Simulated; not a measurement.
# Quasiparticle gap of Ti2CO2/Ti2CO2 (MXene bilayer), part 2 of 2

Wanted: the fundamental gap of Ti2CO2/Ti2CO2 (MXene bilayer) with a many-body correction, and what it costs.

HSE06, then G0W0 on it, plane waves, PAW. Known limits of the many-body steps: not at the basis limit; coarse mesh for a sheet.

So far. Step 2 (HSE06 levels on the mesh and at the corners of the zone): The gap is indirect, with the least direct gap 0.50 eV higher.

In doubt: masses and optical values from hybrid runs of this build are listed as unsure, which bears on the screening that GW takes from such a start.

### Step 3. One-shot GW

Now the one-shot GW correction: screening in the RPA, then the self-energy of the levels asked for. This step takes PAW set soft_1 files.

This step: G0W0 on HSE06, plane waves, PAW; PAW set soft_1.

input.yaml

```yaml
crystal:
  lattice:
    - [2.9853103339, 0.0, 0.0]
    - [-1.4926551669, 2.5853545873, 0.0]
    - [0.0, 0.0, 45.5]
  atoms:
    - { symbol: C, position: [0.0, 0.0, 0.425971892] }
    - { symbol: Ti, position: [0.3333333333, 0.6666666667, 0.4543806362] }
    - { symbol: Ti, position: [0.6666666667, 0.3333333333, 0.3975927658] }
    - { symbol: O, position: [0.6666666667, 0.3333333333, 0.4740695029] }
    - { symbol: O, position: [0.3333333333, 0.6666666667, 0.3776272809] }
    - { symbol: C, position: [0.6666666667, 0.3333333333, 0.5740211048] }
    - { symbol: Ti, position: [0.3333333333, 0.6666666667, 0.6024019226] }
    - { symbol: Ti, position: [0.0, 0.0, 0.5456576763] }
    - { symbol: O, position: [0.0, 0.0, 0.6223727191] }
    - { symbol: O, position: [0.3333333333, 0.6666666667, 0.5258329942] }
  periodic: [true, true, false]
kpoints:
  mp_grid: { grid: [6, 6, 1] }
hamiltonian:
  xc: hse06
  pseudopotentials: { kind: paw, paw: { folder: soft_1 } }
scf:
  occupations: { method: fixed }
gw:
  n_empty_bands: 151
  ecut_chi: 33
  qp_bands: [v3, c3]
  qp_kpoints: band_edges
  screening: { model: contour_deformation }
```

Run with:

```sh
dft run input.yaml --threads 4 --pin off --max-ram 17510MiB --backend cpu --events-out ev --progress --plain --runs-dir out
```

Numbers of over 12 decimals in the logs are rounded to 6 here.

Output:

```text
[...]
Crystal: 10 atoms, lattice volume = 351.173 Å³
Basis set: ecut = 420 eV, 6669 PW (Γ)
Bands: 50, of which v1, the nominal top of the filled ones, is band 40 counted from 1 (39 counted from 0)
Symmetry: 6 space group operations
[...]
k-points: 7 of 36 (time reversal used)
[...]
SCF iter  19: F=-12780.604036 eV  HF=-12780.604036 eV  |F-HF|=1.04e-7  |Δ(HF+E_count)|=   1.51e-7  Δρ=4.98e-6  dr2=1.38e-7  ethr=2.52e-9  ⟨swp⟩=2.6  Hψ=776  notcnv=0
SCF 1 stopped early in 19 iterations: F = -12780.604036 eV  dr2 = 1.38e-7
[...]
Frozen-core exchange: fock
SCF iter   1: F=—  HF=-12778.685603 eV  |F-HF|=—  |Δ(HF+E_count)|=         —  Δρ=1.79e-2  dr2=1.59e0  ethr=1.72e-9  ⟨swp⟩=13.6  Hψ=3328  notcnv=0
[...]
SCF iter  10: F=-12778.347004 eV  HF=-12778.347056 eV  |F-HF|=5.28e-5  |Δ(HF+E_count)|=   3.21e-5  Δρ=5.11e-5  dr2=8.26e-5  ethr=1.72e-9  ⟨swp⟩=5.0  Hψ=1230  notcnv=0
SCF 2 stopped early in 10 iterations: F = -12778.347004 eV  dr2 = 8.26e-5
[...]
hybrid outer 1: dexx = +9.592e-2 eV, tail = 3.41e-4 eV
[...]
Frozen-core exchange: fock
SCF iter   1: F=—  HF=-12778.345442 eV  |F-HF|=—  |Δ(HF+E_count)|=         —  Δρ=1.14e-4  dr2=9.53e-5  ethr=2.13e-6  ⟨swp⟩=3.6  Hψ=825  notcnv=0
[...]
SCF iter   7: F=-12778.345448 eV  HF=-12778.345448 eV  |F-HF|=2.06e-8  |Δ(HF+E_count)|=   1.94e-7  Δρ=2.76e-6  dr2=2.54e-8  ethr=2.75e-11  ⟨swp⟩=7.0  Hψ=1202  notcnv=0
SCF 3 converged in 7 iterations: F = -12778.345448 eV  dr2 = 2.54e-8
[...]
NSCF: frozen V_eff on 7 k-points
Exchange-term sweep: 0 of 7 (spin, k) points
Exchange-term sweep: 1 of 7 (spin, k) points
Exchange-term sweep: 2 of 7 (spin, k) points
Exchange-term sweep: 3 of 7 (spin, k) points
Exchange-term sweep: 4 of 7 (spin, k) points
Exchange-term sweep: 5 of 7 (spin, k) points
Exchange-term sweep: 6 of 7 (spin, k) points
Exchange-term sweep: 7 of 7 (spin, k) points
G₀W₀ screening: q 1/7
[... further progress lines ...]
[...]
Free energy (F): -12778.345450 eV
Frozen-core exchange: fock
[...]
Internal energy: -12778.345450 eV  (E = F + TS)
E sigma→0 (E₀):  -12778.345450 eV
Fermi energy:    -6.237398 eV
[...]
--- Band table (eV; the first three rows and the last of 7) ---
  k-point 0: bands = [... 36 lower, -6.4470, -6.4470, -6.2374, -6.2374, -4.9200, -4.9200, -4.7238, -4.7238, ... 1 higher]
  k-point 1: bands = [... 36 lower, -7.7136, -7.5640, -7.4903, -7.3589, -4.8935, -4.6921, -4.0479, -3.8497, ... 1 higher]
  k-point 2: bands = [... 36 lower, -8.6391, -8.4376, -8.2490, -8.0470, -5.2308, -5.0177, -3.6130, -3.5606, ... 1 higher]
  k-point 6: bands = [... 36 lower, -9.9234, -9.9132, -9.7135, -9.6866, -4.2413, -4.0533, -3.7119, -3.6894, ... 1 higher]
  the weakly bound empty levels are not read free of the cell's end (exact_exchange)
  guard bands above this table: 5 of the run's 50 bands. The solve was not asked for them (output.publish_guard_bands: true or output.eigenvalues: true publishes all)
--- G₀W₀: contour deformation, 7 samples at zero and on the imaginary axis and 2 off it, 36 q-points, 151 empty bands' worth ---
  eigenvalues of the whole cell's RPA ε∞ on this k-mesh (on a slab, of 1 + 4πα/V) = 1.2225, 5.3701, 5.3701; static W/v taken at q = 0 is 0.342343
  bands read: the sum over 191 bands ends inside a degenerate multiplet in 1 slot, whose members it reads at an even weight; the widest, k=0: bands 191 to 192 (counted from 1) at 1/2 each
  gw.qp_kpoints: band_edges: 5 of 7 stored k-points solved, in 1 pass; an edge of the gap read off the rows below is read off those points alone
    valence top: of the k-points left out ik 4 came nearest to being solved in a further pass, in band 40 (counted from 1, as in the quasiparticle table): it holds the edge there only if its correction is more favourable than any solved in that band by at least 1.922 eV; those differ by 0.111 eV
    conduction bottom: of the k-points left out ik 4 came nearest to being solved in a further pass, in band 41 (counted from 1, as in the quasiparticle table): it holds the edge there only if its correction is more favourable than any solved in that band by at least 0.660 eV; those differ by 0.199 eV
  `?` marks the rows in doubt; gw_qp.tsv's column doubts and the gw_qp event give each row's grounds
    ik  band        ε_KS         Σx   Σc(E_QP)       V_xc       Z   E_QP_lin       E_QP  E_QP is
     0    38     -6.4470   -19.6559     1.9117   -18.6280  0.7543    -5.5802    -5.5632  root
     0    39     -6.2374   -19.6434     1.9074   -18.6228  0.7545    -5.3678    -5.3506  root
     0    40     -6.2374   -19.6434     1.9074   -18.6228  0.7545    -5.3678    -5.3506  root
     0    41     -4.9200   -13.1864    -5.2547   -19.6217  0.7284    -3.6434    -3.7393  root
     0    42     -4.9200   -13.1864    -5.2547   -19.6217  0.7284    -3.6434    -3.7393  root
     0    43     -4.7238   -13.1954    -5.2492   -19.6278  0.7285    -3.4441    -3.5407  root
     1    38     -7.5640   -18.9463     1.6321   -18.2276  0.7452    -6.6701    -6.6506  root
     1    39     -7.4903   -21.1342     2.8545   -19.0620  0.7472    -6.7233    -6.7079  root
     1    40     -7.3589   -18.9383     1.6257   -18.2291  0.7456    -6.4613    -6.4424  root
     1    41     -4.8935   -13.1608    -4.9393   -19.1792  0.7309    -3.7422    -3.8144  root
     1    42     -4.6921   -13.1650    -4.9401   -19.1865  0.7308    -3.5379    -3.6106  root
     1    43     -4.0479   -13.2483    -5.7665   -20.1613  0.7131    -2.8098    -2.9014  root
     2    38     -8.4376   -20.7190     2.8468   -18.7107  0.7379    -7.6180    -7.5991  root
     2    39     -8.2490   -19.1948     2.1748   -17.9206  0.7406    -7.3695    -7.3484  root
     2    40     -8.0470   -19.1868     2.1722   -17.9177  0.7414    -7.1643    -7.1440  root
     2    41     -5.2308   -13.3862    -4.3990   -18.7922  0.7373    -4.1667    -4.2238  root
     2    42     -5.0177   -13.3885    -4.4113   -18.8101  0.7371    -3.9494    -4.0075  root
     2    43     -3.6130   -13.4506    -6.1105   -20.7604  0.7081    -2.3029    -2.4137  root ?
     3    38     -8.5447   -20.8472     3.0985   -18.5347  0.7392    -7.7750    -7.7586  root
     3    39     -8.2488   -19.5900     2.4770   -17.9775  0.7429    -7.4034    -7.3843  root
     3    40     -8.0472   -19.5845     2.4763   -17.9749  0.7431    -7.1994    -7.1804  root
     3    41     -5.4183   -13.4305    -4.2122   -18.6238  0.7400    -4.3901    -4.4371  root
     3    42     -5.2012   -13.4269    -4.2322   -18.6398  0.7398    -4.1686    -4.2207  root
     3    43     -3.7432   -12.9491    -5.9905   -20.0161  0.7084    -2.5869    -2.6668  root
     6    38     -9.9132   -22.3459     3.6384   -19.5059  0.7149    -9.1356    -9.1148  root
     6    39     -9.7135   -22.3284     3.6417   -19.5131  0.7194    -8.9083    -8.8872  root
     6    40     -9.6866   -22.5525     3.6552   -19.7029  0.7171    -8.9017    -8.8811  root
     6    41     -4.2413   -13.2345    -5.6672   -20.0440  0.7195    -3.0069    -3.0991  root
     6    42     -4.0533   -13.2375    -5.6586   -20.0420  0.7196    -2.8149    -2.9074  root
     6    43     -3.7119   -12.7059    -6.2077   -20.0282  0.7085    -2.5135    -2.5973  root
```

Wall time 7.1 min (4 threads of Arm Neoverse V1, shared host); peak memory 8.5 GiB.

This step gave:

* bands summed: 191
* plane waves in the screening matrix: 193
* q-points in the mesh: 36
* G0W0 gap on the mesh: 0.9135 eV
* k of the valence top: 0, 0, 0
* k of the conduction bottom: 0, -0.5, 0
* starting gap on the mesh: 0.8191 eV
* Z at the valence top: 0.7545
* Z at the conduction bottom: 0.7400
* least direct G0W0 gap on the computed points: 1.611 eV

The gap on the mesh goes from 0.82 eV to 0.91 eV, a correction of +0.09 eV. Between the two edge states, bare exchange in place of the xc potential would open the gap by 6.21 eV, and correlation takes back 6.12 eV.

Limits: finite bands, cutoff and mesh; coarse mesh for a sheet. v1 is the top filled band, c1 the lowest empty one. Levels before and after the correction, in eV, zero at the valence-band top of each column:

|  | conduction bottom | valence top |
| --- | --- | --- |
| HSE06 | 0.82 | 0.00 |
| G0W0 | 0.91 | 0.00 |

|  | level | occupation | energy (eV) |
| --- | --- | --- | --- |
| HSE06 | Γ v3 | 2 | -0.210 |
| HSE06 | Γ v2-v1 | 2 | 0.000 |
| HSE06 | Γ c1-c2 | 0 | 1.317 |
| HSE06 | Γ c3 | 0 | 1.514 |
| HSE06 | (0 -0.5 0) v3 | 2 | -2.307 |
| HSE06 | (0 -0.5 0) v2 | 2 | -2.011 |
| HSE06 | (0 -0.5 0) v1 | 2 | -1.810 |
| HSE06 | (0 -0.5 0) c1 | 0 | 0.819 |
| HSE06 | (0 -0.5 0) c2 | 0 | 1.036 |
| HSE06 | (0 -0.5 0) c3 | 0 | 2.494 |
| G0W0 | Γ v3 | 2 | -0.213 |
| G0W0 | Γ v2-v1 | 2 | 0.000 |
| G0W0 | Γ c1-c2 | 0 | 1.611 |
| G0W0 | Γ c3 | 0 | 1.810 |
| G0W0 | (0 -0.5 0) v3 | 2 | -2.408 |
| G0W0 | (0 -0.5 0) v2 | 2 | -2.034 |
| G0W0 | (0 -0.5 0) v1 | 2 | -1.830 |
| G0W0 | (0 -0.5 0) c1 | 0 | 0.914 |
| G0W0 | (0 -0.5 0) c2 | 0 | 1.130 |
| G0W0 | (0 -0.5 0) c3 | 0 | 2.684 |

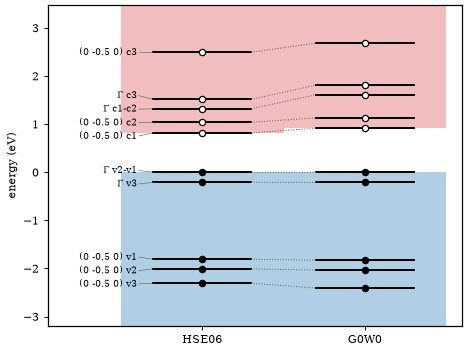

Levels before and after the correction. Shaded: valence and conduction bands. Filled marks are occupied levels, open marks empty ones.

The parts of the quasiparticle energy at the two band edges (eV; QP = start + Σx + Σc − Vxc):

| run | edge | start | Σx | Σc | Vxc | Z | QP |
| --- | --- | --- | --- | --- | --- | --- | --- |
| G0W0 | valence top | -6.24 | -19.64 | 1.91 | -18.62 | 0.75 | -5.35 |
| G0W0 | conduction bottom | -5.42 | -13.43 | -4.21 | -18.62 | 0.74 | -4.44 |

For a hybrid start, Vxc holds its share of exact exchange.

### Step 4. Results

| Quantity | Value |
| --- | --- |
| HSE06 gap | 0.82 eV, indirect |
| G0W0 gap on the mesh | 0.91 eV, from k = Γ to k = (0.000, -0.500, 0.000) |
| GW settings | 6×6×1 mesh, 151 empty bands, screening to 33 eV, PAW set soft_1 files |
| known limits | not at the basis limit; coarse mesh for a sheet |

G0W0 changes the gap by +0.09 eV, from 0.82 eV to 0.91 eV on the mesh: the valence edge shifts by +0.89 eV and the conduction edge by +0.98 eV on the run's own scale; in a sheet such absolute shifts are far from their band limit. Z is 0.75 and 0.74 at the edges, as usual for well-defined quasiparticles. The GW step took 7.1 min, about 2.4 times the 3 min of the HSE06 step. Bands and cutoff are finite, so the gap is not at the basis limit. The miss can reach some tenths of an eV and take either sign; the mesh is an error of its own. Mesh or cutoff lie under what a gap needs, so these runs test behaviour and cost; their gaps are not to be quoted. The mesh in the plane is coarse for a sheet; gap and any exciton binding can still move on denser ones.

[Paths, hosts, dates, memory and timing lines, banners, echoed tables and standing remarks are left out of the program output.]

[Logs are printed without paths, hosts, clocks, repeated set-up lines and the standing remarks that a program may print on its own settings, such as how far it seeks lower states.]

[Runs of the session that timed out or met a known fault of the program may be left out.]

[Cells called generated may have been cut or substituted from an entry of the Crystallography Open Database or the Materials Project.]

[Hosts, paths, dates, database ids (printed as entryN), source tags and the programs' standing remarks are cut or masked in the printed files.]
